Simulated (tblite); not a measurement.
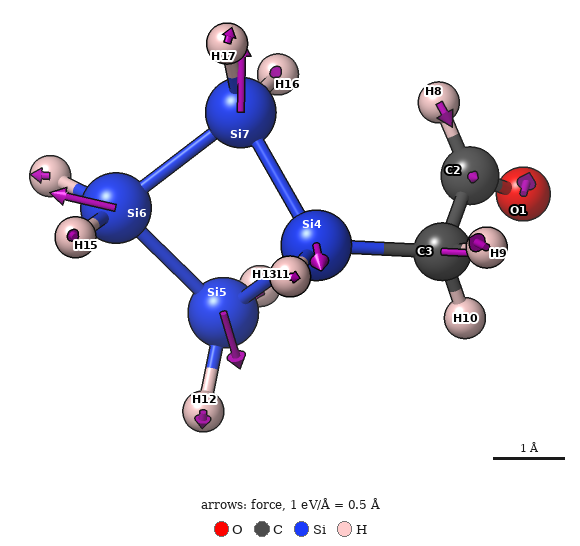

Starting geometry of C₂H₁₀OSi₄ with the computed forces as purple arrows. The picture is a ball-and-stick view, seen face on.

The calculation used tblite, GFN2-xTB geometry optimisation, gas phase. 

Q: What follows when this structure is relaxed?

A: It isn't relaxed: the largest force vector, on C atoms, is 2.10 eV/Å. The final displacements have little in common with the starting forces (cosine between the two patterns 0.02). The energy falls by 33.4 kcal/mol in 135 geometry steps. The O atom moves most after the best rigid fit: 2.26 Å. By element the largest moves are O 2.26 Å, H 1.96 Å, Si 0.92 Å, C 0.78 Å. Near-neighbour distances that change, for instance: Si–Si 3.013 → 3.357 Å, Si–Si 2.220 → 2.358 Å, Si–Si 2.235 → 2.367 Å, C–Si 1.839 → 1.963 Å. Bond angles that change, for instance: C–Si–H 116.8° → 99.1°, Si–Si–H 111.4° → 127.8°, H–Si–H 117.0° → 103.0°. Among other motions, torsion angles change about C–C by about 70°, Si–Si by about 50°, Si–Si by about 45°. Cost: 1.4 s on 1 thread of Arm Neoverse V1 (shared host).
